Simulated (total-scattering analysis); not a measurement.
# Partial pair functions of liquid Al₂O₃

Liquid Al₂O₃ at 4380 K, in a periodic box of 70 atoms; ab initio molecular dynamics, DFT, PBE, plane waves, PAW, Nose-Hoover chain, no spin, fixed volume, run in the unnamed code. The density is 2.85 g/cm³, the mean pressure 7.3 GPa. All curves are averages over 1.2 ps. That is long enough for bond lengths and angles, too short for slow changes of the network. It starts from the last frame of a classical run.

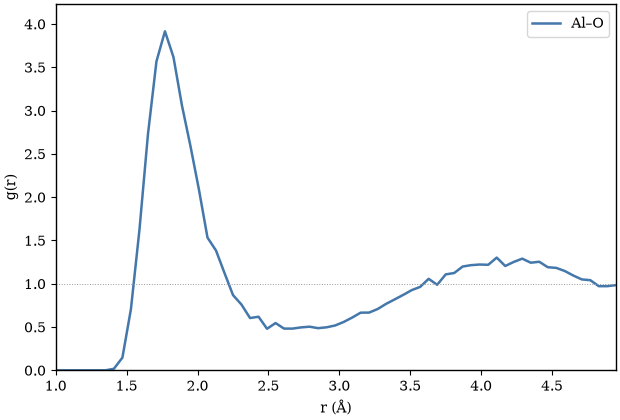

O–O and Al–Al are left out.

**How far apart are the nearest Al–O neighbours?** 1.76 Å, where the Al–O curve has its first maximum.

**Up to what distance does the first shell of O around Al reach?** To the first minimum, 2.72 Å.

**Each Al has 4.81 O neighbours in that shell. The sample holds 40.0 % Al and 60.0 % O atoms. How many Al surround each O?** 4.81 × 40.0/60.0 = 3.21, since both counts are of the same pairs.

Unless a measurement is named, the values are calculated.

Cost of the run (unnamed code, dynamics of 1083 steps, PBE, Al2O3, 70 atoms, k-mesh 1×1×1, cutoff 420 eV): 85 min of wall time on 4 threads of Arm Neoverse V1, shared host.
